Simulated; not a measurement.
# TbSe: a trial structure relaxed

The task: take a trial cell of TbSe to zero force and stress.

Method: DFT PBE, scalar-relativistic, plane waves, PAW; 4f electrons in the core of a trivalent norm-conserving potential.

## (1) The system as given

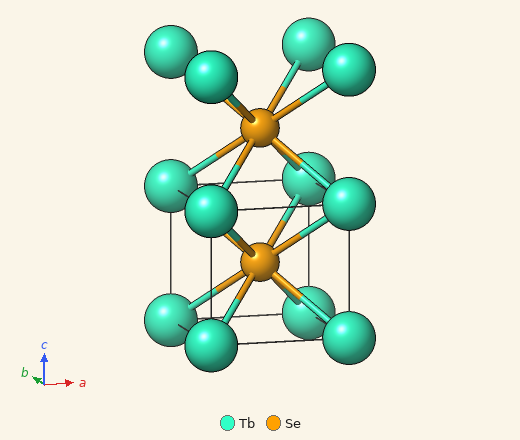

Start, viewed slightly off an axis; terbium teal, selenium orange. 1×1×2 cells are drawn. Atoms on the faces are drawn again on the opposite ones.

As a file:

```
Tb Se
1.0
     3.86203    0.00000    0.00000
     0.00000    3.86203    0.00000
     0.00000    0.00000    3.67044
Tb Se
1 1
Cartesian
  0.0000 0.0000 0.0000
  1.9310 1.9310 1.8352
```

Recipe of the guess: species swapped into a database cell of GdIn (P4/mmm, No. 123), with Tb on the Gd sites and Se on the In sites. Lengths come from tabulated atomic sizes and are only a guess.

## (2) The guess as it stands, on a coarse mesh

File input.yaml:

```yaml
crystal:
  lattice:
    - [3.86202697, 0.0, 0.0]
    - [0.0, 3.86202697, 0.0]
    - [0.0, 0.0, 3.67043835]
  atoms:
    - { symbol: Tb, position: [0.0, 0.0, 0.0] }
    - { symbol: Se, position: [0.5, 0.5, 0.5] }
basis:
  ecutwfc: 690
kpoints:
  mp_grid: { grid: [4, 4, 6] }
hamiltonian:
  xc: pbe
  pseudopotentials:
    kind: paw
    paw: { Tb: "pseudopotentials/pbe/nc/lanthanide_3plus/Tb.nc.paw" }
scf:
  occupations: { method: gaussian, width: 0.1 }
  lower_state_search: "off"
output:
  forces: true
  stress: true
  eigenvalues: true
```

Started as:

```console
dft run input.yaml --threads 1 --pin off --max-ram 2560MiB --backend cpu --events-out ev --progress --plain --runs-dir out
```

What it wrote, cut to the lines that bear on the results:

```text
[...]
SCF converged after 7 iterations
Free energy (F): -6632.205655 eV
[...]
E sigma→0 (E₀):  -6632.202271 eV
Entropy (-TS):   -0.006768 eV (-3.384 meV/atom)
Fermi energy:    10.752446 eV
[...]
--- Forces (eV/Å), atoms counted from 1 ---
  atom   1  Tb    -0.00000000    -0.00000000     0.00000000
  atom   2  Se     0.00000000     0.00000000     0.00000000
[...]
--- Stress (GPa, compression-positive) ---
      -11.495283       0.000000       0.000000
        0.000000     -11.495283       0.000000
        0.000000       0.000000      -7.574983
  P = ⅓ Tr σ = -10.1885 GPa (-101.885 kbar)
--- Band table (eV; the first three rows and the last of 24) ---
  k-point 0: bands = ["-37.3850", "-37.3834", "-37.3722", "-37.3722", "-37.3666", "-36.3195", "-12.9089", "-12.9089", "-12.8025", "-3.1257", "8.5227", "8.5227", "9.0448", "9.7108", "9.7299", "10.5634", "13.5103", "13.9060"]
[...]
```

Run time: 3.2 s. Hardware: 1 thread of Intel Xeon Platinum 8375C at 2.90GHz (Ice Lake), shared host; peak memory 0.39 GiB.

Read-out: pressure -10.2 GPa, largest force 0.00 eV/Å, gap on this mesh none (metal). A cheap, loose relaxation comes first.

## (3) Rough relaxation on the coarse mesh

input.yaml: that of step 2 with these lines changed.

```diff
@@ -24 +24,6 @@
   eigenvalues: true
+relax:
+  adjacent_minimum: "off"
+  f_tol: 0.04
+  max_steps: 70
+  cell: { stress_tol: 0.4 }
```

Started as:

```console
dft run input.yaml --threads 1 --pin off --max-ram 2560MiB --backend cpu --events-out ev --progress --plain --runs-dir out
```

What it wrote:

```text
Warning: RAYON_NUM_THREADS=1 ignored (pool sized by the plan → 1); use --threads N
Tb: read from a norm-conserving record beside PAW files; such a site has no one-centre terms, and under a hybrid no exact exchange with its core (scaled_semilocal), whatever hamiltonian.pseudopotentials.frozen_core_exchange says
Engine: dft, x86_64-unknown-linux-gnu
Pseudopotentials: kind: paw
Pseudopotential: Tb, nc, valence charge 11, recommended cutoff 680.284656 eV (normal), <dir>
Pseudopotential: Se, paw, valence charge 16, recommended cutoff 420 eV (normal), Se.paw
Functional definition: PBE
  parameter kappa = 0.804
  parameter beta = 0.06672455060314922
  exchange = pbe_x(kappa = kappa, mu = beta*pi^2/3)
  correlation = pbe_c(beta = beta)
Crystal: 2 atoms, lattice volume = 54.746 Å³
Basis set: ecut = 690 eV, 2251 PW (Γ), exchange–correlation on 72×72×64 points (8 copies of the dense FFT grid, shifted against one another)
Bands: 18, of which v1, the nominal top of the filled ones, is band 14 counted from 1 (13 counted from 0)
Symmetry: 16 space group operations
Space group: P4/mmm (ITA 123), of the structure as read, at distance tolerance 3.8e-5 Å
k-points: 24 of 96
Non-local potential: Tb, projectors of the file, l = 0: 2, l = 1: 2, l = 2: 2, l = 3: 1
Non-local potential: Se, projectors of the file, l = 0: 2, l = 1: 2, l = 2: 3, l = 3: 1
PAW form: soft (Blöchl's): semilocal exchange-correlation on the pseudo side does not see the compensation charge
PAW one-centre angular grid: Se, 590 points (default); XC on 64 Gauss nodes
Initial density: superposition of atomic densities (chi_scale 0.1, normalization cell)
Initial wavefunctions: pseudopotential atomic-orbital guess
Functional: x = pbe(κ = 0.804, μ = 0.2195149727645171), c = pbe(β = 0.06672455060314922)
SCF iter   1: F=—  HF=-6632.340702 eV  |F-HF|=—  |Δ(HF+E_count)|=         —  Δρ=2.17e-2  dr2=5.48e-1  ethr=3.10e-3  ⟨swp⟩=6.8  Hψ=2086  notcnv=0
preconditioner: auto → Kerker (q_TF=auto, 2.425 Å⁻¹)  [metal: Δε(μ)=0.105 eV  Ē_g=8.218 eV  σ=0.100 eV  W_gap=0.45  n_scr=18 (ndim 8)  ℏωp=15.1 eV  f_vac=0.000  D(μ)=1.78/eV (n_scr^D=18)]
SCF iter   2: F=—  HF=-6632.249826 eV  |F-HF|=—  |Δ(HF+E_count)|=   9.09e-2  Δρ=1.29e-2  dr2=1.90e-1  ethr=2.03e-3  ⟨swp⟩=2.0  Hψ=691  notcnv=0  defer=3
SCF iter   3: F=—  HF=-6632.209349 eV  |F-HF|=—  |Δ(HF+E_count)|=   4.05e-2  Δρ=3.22e-3  dr2=1.01e-2  ethr=7.02e-4  ⟨swp⟩=3.9  Hψ=906  notcnv=0  defer=4
SCF iter   4: F=—  HF=-6632.205642 eV  |F-HF|=—  |Δ(HF+E_count)|=   3.71e-3  Δρ=1.70e-3  dr2=1.32e-3  ethr=3.73e-5  ⟨swp⟩=2.3  Hψ=877  notcnv=0  defer=4
SCF iter   5: F=—  HF=-6632.205640 eV  |F-HF|=—  |Δ(HF+E_count)|=   2.64e-6  Δρ=3.01e-4  dr2=5.40e-5  ethr=4.88e-6  ⟨swp⟩=2.1  Hψ=502  notcnv=0  defer=4
SCF iter   6: F=—  HF=-6632.205653 eV  |F-HF|=—  |Δ(HF+E_count)|=   1.34e-5  Δρ=5.76e-5  dr2=1.60e-6  ethr=2.00e-7  ⟨swp⟩=2.6  Hψ=586  notcnv=0  defer=4
SCF iter   7: F=-6632.205655 eV  HF=-6632.205655 eV  |F-HF|=3.78e-8  |Δ(HF+E_count)|=   1.56e-6  Δρ=1.23e-5  dr2=8.29e-8  ethr=3.70e-10  ⟨swp⟩=5.7  Hψ=2288  notcnv=0
SCF 1 converged in 7 iterations: F = -6632.205655 eV  dr2 = 8.29e-8
relax step   1: F+E_penalty+E_count = -6632.20565457 eV  Δ(F+E_penalty+E_count) = +0.000e0 eV  max|allowed force component| = 3.155e-30 eV/Å  Δτ_max = 0.0000 Å  P = -10.189 GPa  Ω = 54.746 Å³  (7 SCF iters, dr2 threshold 1.00e-7 eV, accepted)
Crystal: 2 atoms, lattice volume = 48.101 Å³
Basis set: ecut = 690 eV, 1943 PW (Γ), exchange–correlation on 72×72×64 points (8 copies of the dense FFT grid, shifted against one another)
Initial density: handed on by an earlier stage of this run
Initial wavefunctions: those handed on with the density
iter 1 solved again at ethr=4.20e-5 eV; its pass at ethr=3.10e-3 eV (dr2=1.14e-2 eV) is discarded
SCF iter   1: F=—  HF=-6632.562811 eV  |F-HF|=—  |Δ(HF+E_count)|=         —  Δρ=3.62e-3  dr2=1.17e-2  ethr=4.20e-5  ⟨swp⟩=2.0  Hψ=2882  notcnv=0
preconditioner: auto → Resta (q_TF=auto, 2.478 Å⁻¹)  ε∞=4.7  [insulator: Δε(μ)=0.101 eV  Ē_g=8.309 eV  σ=0.100 eV  W_gap=0.53  n_scr=18 (ndim 8)  ℏωp=16.1 eV  f_vac=0.000  D(μ)=1.55/eV (n_scr^D=6)  ε∞_Penn≈4.7]
SCF iter   2: F=—  HF=-6632.560130 eV  |F-HF|=—  |Δ(HF+E_count)|=   2.68e-3  Δρ=1.84e-3  dr2=2.28e-3  ethr=4.20e-5  ⟨swp⟩=2.0  Hψ=485  notcnv=0
SCF iter   3: F=—  HF=-6632.559699 eV  |F-HF|=—  |Δ(HF+E_count)|=   4.31e-4  Δρ=5.59e-4  dr2=1.11e-4  ethr=8.45e-6  ⟨swp⟩=2.9  Hψ=746  notcnv=0
SCF iter   4: F=—  HF=-6632.559708 eV  |F-HF|=—  |Δ(HF+E_count)|=   9.26e-6  Δρ=1.89e-4  dr2=1.72e-5  ethr=4.12e-7  ⟨swp⟩=2.1  Hψ=736  notcnv=0
SCF iter   5: F=—  HF=-6632.559709 eV  |F-HF|=—  |Δ(HF+E_count)|=   6.72e-7  Δρ=4.27e-5  dr2=4.99e-7  ethr=6.38e-8  ⟨swp⟩=2.8  Hψ=769  notcnv=0
SCF iter   6: F=-6632.559709 eV  HF=-6632.559709 eV  |F-HF|=3.06e-8  |Δ(HF+E_count)|=   1.66e-7  Δρ=6.69e-6  dr2=3.02e-8  ethr=7.41e-10  ⟨swp⟩=6.9  Hψ=2045  notcnv=0
SCF 2 converged in 6 iterations: F = -6632.559709 eV  dr2 = 3.02e-8
relax step   2: F+E_penalty+E_count = -6632.55970917 eV  Δ(F+E_penalty+E_count) = -3.541e-1 eV  max|allowed force component| = 7.889e-31 eV/Å  Δτ_max = 0.0000 Å  P = -5.200 GPa  Ω = 48.101 Å³  energy of the carried Pulay correction = +1.957e-4 eV  (6 SCF iters, dr2 threshold 2.00e-7 eV, accepted)
Crystal: 2 atoms, lattice volume = 42.990 Å³
Basis set: ecut = 690 eV, 1783 PW (Γ), exchange–correlation on 72×72×64 points (8 copies of the dense FFT grid, shifted against one another)
iter 1 solved again at ethr=9.03e-5 eV; its pass at ethr=3.10e-3 eV (dr2=2.44e-2 eV) is discarded
SCF iter   1: F=—  HF=-6632.621496 eV  |F-HF|=—  |Δ(HF+E_count)|=         —  Δρ=6.41e-3  dr2=2.61e-2  ethr=9.03e-5  ⟨swp⟩=1.9  Hψ=2948  notcnv=0
preconditioner: auto → none  [metal: Δε(μ)=0.108 eV  Ē_g=8.926 eV  σ=0.100 eV  W_gap=0.49  n_scr=6 (ndim 8)  ℏωp=17.0 eV  f_vac=0.000  D(μ)=1.69/eV (n_scr^D=18)]
SCF iter   2: F=—  HF=-6632.615482 eV  |F-HF|=—  |Δ(HF+E_count)|=   6.01e-3  Δρ=1.97e-3  dr2=1.20e-3  ethr=9.03e-5  ⟨swp⟩=2.0  Hψ=599  notcnv=0
SCF iter   3: F=—  HF=-6632.615399 eV  |F-HF|=—  |Δ(HF+E_count)|=   8.26e-5  Δρ=8.63e-4  dr2=2.16e-4  ethr=4.45e-6  ⟨swp⟩=2.5  Hψ=750  notcnv=0
SCF iter   4: F=—  HF=-6632.615419 eV  |F-HF|=—  |Δ(HF+E_count)|=   1.95e-5  Δρ=2.92e-4  dr2=2.67e-5  ethr=8.02e-7  ⟨swp⟩=2.7  Hψ=724  notcnv=0
SCF iter   5: F=—  HF=-6632.615423 eV  |F-HF|=—  |Δ(HF+E_count)|=   4.83e-6  Δρ=4.04e-5  dr2=3.65e-7  ethr=9.88e-8  ⟨swp⟩=2.6  Hψ=645  notcnv=0
SCF iter   6: F=-6632.615424 eV  HF=-6632.615424 eV  |F-HF|=7.62e-9  |Δ(HF+E_count)|=   2.67e-7  Δρ=8.08e-6  dr2=1.14e-8  ethr=7.41e-10  ⟨swp⟩=6.8  Hψ=2020  notcnv=0
SCF 3 converged in 6 iterations: F = -6632.615424 eV  dr2 = 1.14e-8
relax step   3: F+E_penalty+E_count = -6632.61542376 eV  Δ(F+E_penalty+E_count) = -5.571e-2 eV  max|allowed force component| = 4.437e-31 eV/Å  Δτ_max = 0.0000 Å  P = +3.333 GPa  Ω = 42.990 Å³  energy of the carried Pulay correction = +3.640e-4 eV  (6 SCF iters, dr2 threshold 2.00e-7 eV, accepted)
Crystal: 2 atoms, lattice volume = 44.878 Å³
Basis set: ecut = 690 eV, 1847 PW (Γ), exchange–correlation on 72×72×64 points (8 copies of the dense FFT grid, shifted against one another)
iter 1 solved again at ethr=6.42e-6 eV; its pass at ethr=3.10e-3 eV (dr2=1.73e-3 eV) is discarded
SCF iter   1: F=—  HF=-6632.632283 eV  |F-HF|=—  |Δ(HF+E_count)|=         —  Δρ=1.64e-3  dr2=1.86e-3  ethr=6.42e-6  ⟨swp⟩=2.1  Hψ=2878  notcnv=0
preconditioner: auto → Kerker (q_TF=auto, 2.507 Å⁻¹)  [metal: Δε(μ)=0.085 eV  Ē_g=8.800 eV  σ=0.100 eV  W_gap=0.40  n_scr=18 (ndim 8)  ℏωp=16.6 eV  f_vac=0.000  D(μ)=1.87/eV (n_scr^D=18)]
SCF iter   2: F=—  HF=-6632.632001 eV  |F-HF|=—  |Δ(HF+E_count)|=   2.82e-4  Δρ=1.01e-3  dr2=7.38e-4  ethr=6.42e-6  ⟨swp⟩=1.0  Hψ=433  notcnv=0
SCF iter   3: F=—  HF=-6632.631840 eV  |F-HF|=—  |Δ(HF+E_count)|=   1.62e-4  Δρ=1.71e-4  dr2=9.87e-6  ethr=2.73e-6  ⟨swp⟩=2.0  Hψ=518  notcnv=0
SCF iter   4: F=—  HF=-6632.631845 eV  |F-HF|=—  |Δ(HF+E_count)|=   5.30e-6  Δρ=3.88e-5  dr2=7.49e-7  ethr=3.66e-8  ⟨swp⟩=2.8  Hψ=821  notcnv=0
SCF iter   5: F=-6632.631844 eV  HF=-6632.631845 eV  |F-HF|=1.20e-7  |Δ(HF+E_count)|=   2.85e-7  Δρ=2.04e-5  dr2=1.66e-7  ethr=7.41e-10  ⟨swp⟩=6.8  Hψ=2012  notcnv=0
SCF 4 converged in 5 iterations: F = -6632.631844 eV  dr2 = 1.66e-7
relax step   4: F+E_penalty+E_count = -6632.63184442 eV  Δ(F+E_penalty+E_count) = -1.642e-2 eV  max|allowed force component| = 0.000e0 eV/Å  Δτ_max = 0.0000 Å  P = -0.505 GPa  Ω = 44.878 Å³  energy of the carried Pulay correction = +2.996e-4 eV  (5 SCF iters, dr2 threshold 2.00e-7 eV, accepted)
Crystal: 2 atoms, lattice volume = 44.607 Å³
iter 1 solved again at ethr=8.01e-8 eV; its pass at ethr=3.10e-3 eV (dr2=2.16e-5 eV) is discarded
SCF iter   1: F=—  HF=-6632.632291 eV  |F-HF|=—  |Δ(HF+E_count)|=         —  Δρ=1.61e-4  dr2=1.80e-5  ethr=8.01e-8  ⟨swp⟩=3.3  Hψ=2802  notcnv=0
preconditioner: auto → Kerker (q_TF=auto, 2.509 Å⁻¹)  [metal: Δε(μ)=0.062 eV  Ē_g=8.815 eV  σ=0.100 eV  W_gap=0.31  n_scr=14 (ndim 8)  ℏωp=16.7 eV  f_vac=0.000  D(μ)=1.91/eV (n_scr^D=18)]
SCF iter   2: F=—  HF=-6632.632289 eV  |F-HF|=—  |Δ(HF+E_count)|=   1.82e-6  Δρ=1.01e-4  dr2=7.01e-6  ethr=6.66e-8  ⟨swp⟩=1.1  Hψ=436  notcnv=0
SCF iter   3: F=-6632.632287 eV  HF=-6632.632287 eV  |F-HF|=8.81e-9  |Δ(HF+E_count)|=   1.94e-6  Δρ=1.77e-5  dr2=1.16e-7  ethr=7.41e-10  ⟨swp⟩=5.0  Hψ=2168  notcnv=0
SCF 5 converged in 3 iterations: F = -6632.632287 eV  dr2 = 1.16e-7
relax step   5: F+E_penalty+E_count = -6632.63228677 eV  Δ(F+E_penalty+E_count) = -4.423e-4 eV  max|allowed force component| = 4.339e-30 eV/Å  Δτ_max = 0.0000 Å  P = -0.005 GPa  Ω = 44.607 Å³  energy of the carried Pulay correction = +3.087e-4 eV  (3 SCF iters, dr2 threshold 2.00e-7 eV, accepted)
Basis set: ecut = 690 eV, 1847 PW (Γ), exchange–correlation on 64×64×64 points (8 copies of the dense FFT grid, shifted against one another)
Initial wavefunctions: pseudopotential atomic-orbital guess (no wavefunctions were taken with the density)
iter 1 solved again at ethr=8.08e-8 eV; its pass at ethr=3.10e-3 eV (dr2=2.18e-5 eV) is discarded
SCF iter   1: F=—  HF=-6632.632130 eV  |F-HF|=—  |Δ(HF+E_count)|=         —  Δρ=4.00e-5  dr2=1.46e-7  ethr=8.08e-8  ⟨swp⟩=4.2  Hψ=3556  notcnv=0
preconditioner: auto → Kerker (q_TF=auto, 2.509 Å⁻¹)  [metal: Δε(μ)=0.062 eV  Ē_g=8.817 eV  σ=0.100 eV  W_gap=0.31  n_scr=14 (ndim 8)  ℏωp=16.7 eV  f_vac=0.000  D(μ)=1.91/eV (n_scr^D=18)]
SCF iter   2: F=—  HF=-6632.632133 eV  |F-HF|=—  |Δ(HF+E_count)|=   2.69e-6  Δρ=2.18e-5  dr2=6.07e-8  ethr=5.42e-10  ⟨swp⟩=2.4  Hψ=558  notcnv=0
SCF iter   3: F=—  HF=-6632.632133 eV  |F-HF|=—  |Δ(HF+E_count)|=   1.15e-7  Δρ=3.00e-6  dr2=2.69e-9  ethr=2.25e-10  ⟨swp⟩=2.0  Hψ=611  notcnv=0
SCF iter   4: F=-6632.632133 eV  HF=-6632.632133 eV  |F-HF|=5.48e-10  |Δ(HF+E_count)|=   1.22e-9  Δρ=6.32e-7  dr2=2.33e-10  ethr=4.74e-12  ⟨swp⟩=6.1  Hψ=1757  notcnv=0
SCF 6 converged in 4 iterations: F = -6632.632133 eV  dr2 = 2.33e-10
relax step   6: F+E_penalty+E_count = -6632.63213278 eV  Δ(F+E_penalty+E_count) = +1.540e-4 eV  max|allowed force component| = 2.958e-31 eV/Å  Δτ_max = 0.0000 Å  P = -0.007 GPa  Ω = 44.607 Å³  stress off target by 1.83e-2 GPa  SCF on the basis re-selected at this cell (its energy is not comparable with the rows above)  (4 SCF iters)
basis re-selected at this cell: Δ(F+E_penalty+E_count) = +1.540e-4 eV, ΔP = -0.002 GPa vs the last step (what re-selecting the basis moved, of the pressure what is left beyond the Pulay correction that the steps carried, after the strain that the cell walked since its last selection, with what the two solves' SCF thresholds leave and, on support functions, any second-order correction that the steps lacked; it is no measure of the basis error at this ecutwfc). The dense FFT grid was sized anew with the basis: this SCF ran on 32×32×32 points, the steps before it on 36×36×32, so part of this shift can come from that change (see relax.cell in the input reference). This SCF's stress stands 1.83e-2 GPa from its target on what of the cell is left free (relax.cell.stress_tol is 4.00e-1 GPa) and its largest allowed force component is 2.96e-31 eV/Å (relax.f_tol is 4.00e-2 eV/Å): within both
SCF converged after 4 iterations
Free energy (F): -6632.632133 eV
Harris-Foulkes:  -6632.632133 eV  (|F-HF|=5.48e-10)
Internal energy: -6632.622581 eV  (E = F + TS)
E sigma→0 (E₀):  -6632.627357 eV
Entropy (-TS):   -0.009552 eV (-4.776 meV/atom)
Fermi energy:    13.604829 eV
--- Per-component energies (eV) ---
  E_band       = -397.732680
  E_kinetic    = 403.140685
  E_local      = -2674.257989  (includes V_loc(G=0)·N_el)
  E_nonlocal   = -564.489817
  E_hartree    = 1258.867403
  E_xc         = -399.950182
  E_vxc        = -298.887172  (∫ρ·V_xc dr)
  E_paw        = -1911.336418  (= ΣΔE_a)
  E_vpaw       = 219.026547  (= ΣTr[D̂ρ^β])
  E_aug_tail   = -0.000061  (compensation charges beyond the density's cutoff)
  E_ewald      = -2744.596202
  E_smearing   = -0.009552  (= −TS)
  E_closure    = -0.000000  (closes the sum)
  Σ components = -6632.632133   (vs F -6632.632133, Δ=0.00e0)
--- Forces (eV/Å), atoms counted from 1 ---
  atom   1  Tb     0.00000000    -0.00000000     0.00000000
  atom   2  Se     0.00000000    -0.00000000     0.00000000
  max |Σ_I F_I| component: 9.86e-31 eV/Å
--- Stress (GPa, compression-positive) ---
       -0.018272       0.000000       0.000000
        0.000000      -0.018272       0.000000
        0.000000       0.000000       0.016575
  P = ⅓ Tr σ = -0.0067 GPa (-0.067 kbar)
--- Band table (eV; the first three rows and the last of 24) ---
  k-point 0: bands = ["-34.5880", "-34.5880", "-34.5861", "-34.5852", "-34.5829", "-32.7528", "-9.3335", "-9.3197", "-9.3197", "-1.0454", "11.5829", "11.6738", "11.6738", "12.2249", "12.2341", "14.8375", "17.3608", "17.3608"]
  k-point 1: bands = ["-34.5881", "-34.5881", "-34.5857", "-34.5851", "-34.5828", "-32.7471", "-9.4618", "-9.3080", "-9.3080", "-0.7968", "9.6469", "11.4645", "11.4645", "12.4435", "13.5443", "16.2906", "17.5412", "17.6150"]
  k-point 2: bands = ["-34.5883", "-34.5883", "-34.5851", "-34.5849", "-34.5828", "-32.7358", "-9.7051", "-9.2846", "-9.2846", "-0.2468", "7.6818", "11.0714", "11.0714", "12.9540", "15.7146", "17.8014", "18.1251", "18.3469"]
  k-point 23: bands = ["-34.5888", "-34.5888", "-34.5860", "-34.5837", "-34.5803", "-32.6833", "-9.6398", "-9.6398", "-9.6247", "0.8539", "7.8602", "7.8602", "7.8603", "17.4496", "17.4827", "17.4827", "19.5869", "19.6488"]
--- Relaxed structure (5 steps of the walk, 5 accepted, 1 SCFs on fresh bases) ---
  F+E_penalty+E_count = -6632.63213278 eV   max|allowed force component| = 2.958e-31 eV/Å   (the final SCF, on the basis selected at the relaxed cell)
  cell:  # Å, volume = 44.6070 Å³
    - [3.5385669526264105, -2.693450343316808e-33, 0.0]
    - [-2.693450343316808e-33, 3.5385669526264105, 0.0]
    - [0.0, 0.0, 3.562443174124629]
  atoms:
    - { symbol: Tb, position: [-2.5051064583859587e-34, 4.947877452799638e-35, 0.0] }
    - { symbol: Se, position: [0.5, 0.5, 0.5] }
```

Run time: 17 s. Hardware: 1 thread of Intel Xeon Platinum 8375C at 2.90GHz (Ice Lake), shared host; peak memory 0.41 GiB.

Step by step:

```csv
step,E - E(step 1) (eV/cell),largest force component (eV/Å),pressure (GPa),volume (Å³)
1,0.0000,0.0000,-10.19,54.75
2,-0.3541,0.0000,-5.20,48.10
3,-0.4098,0.0000,3.33,42.99
4,-0.4262,0.0000,-0.50,44.88
5,-0.4266,0.0000,0.00,44.61
6,-0.4265,0.0000,-0.01,44.61
```

Step 1 is the start. Step 6 repeats the geometry before it on a plane-wave basis chosen anew for that cell, so its energy need not be comparable with the rows above.

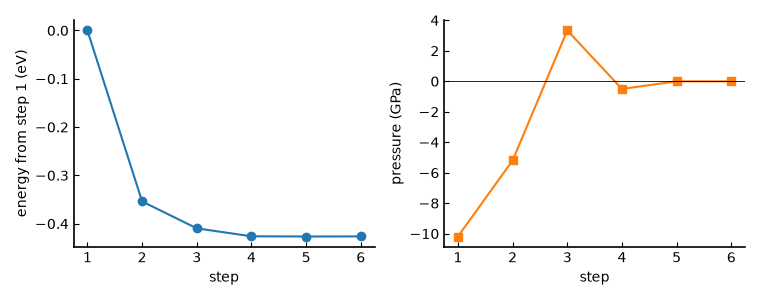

Energy and pressure along the relaxation.

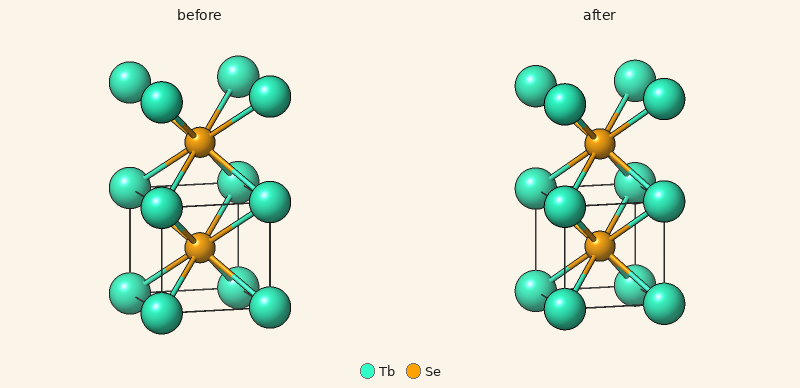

Before and after, at one scale.

|  | before | after | change |
| --- | --- | --- | --- |
| a (Å) | 3.862 | 3.539 | -8.4 % |
| b (Å) | 3.862 | 3.539 | -8.4 % |
| c (Å) | 3.670 | 3.562 | -2.9 % |
| volume (Å³/atom) | 27.37 | 22.30 | -18.5 % |
| shortest distance (Å) | 3.290 | 3.071 | -6.7 % |
| space group (0.01 Å) | P4/mmm | P4/mmm | same |

Forces and stress were held to the start's 16 operations: a distortion of lower symmetry was not tested.

[end of part 1 of 2]
